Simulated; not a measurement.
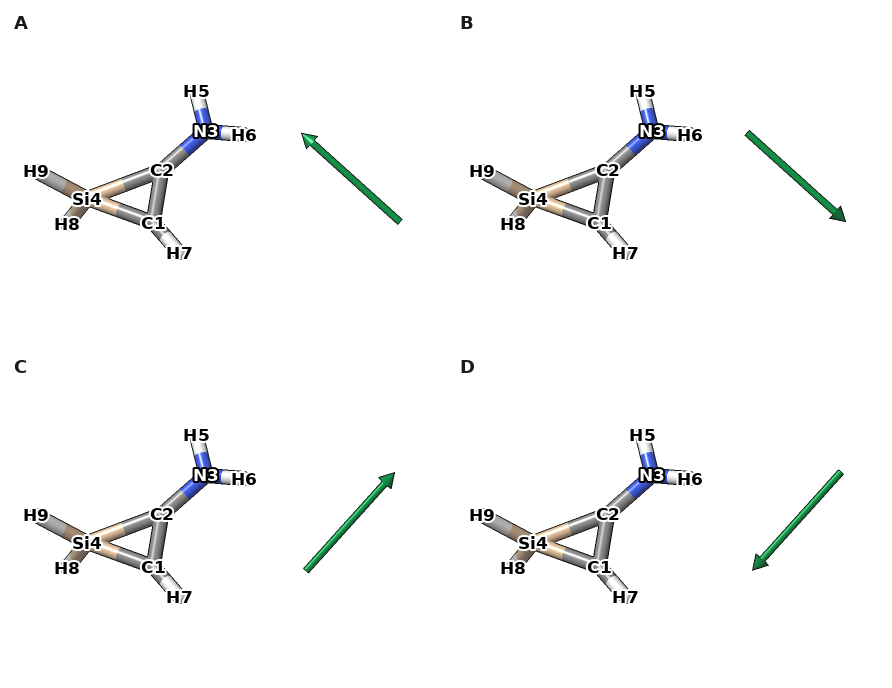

The same molecule four times, each with an arrow. Computed geometry: PBE0-D4/def2-TZVP optimisation. No frequency run is at hand to confirm it as a minimum. Method: RKS PBE0-D4/def2-TZVP.

Which arrow points along the dipole moment, from the negative to the positive end?

Answer. C. The dipole moment is 2.12 D; it points from the side of H8 to the side of H5, H6 (the outermost atoms at the two ends).

The PBE0-D4/def2-TZVP run behind this (9 atoms in its input) took 41 s (wall time) on 2 threads of Arm Neoverse V2. The host was shared, so the time is rough. The program was a development build.
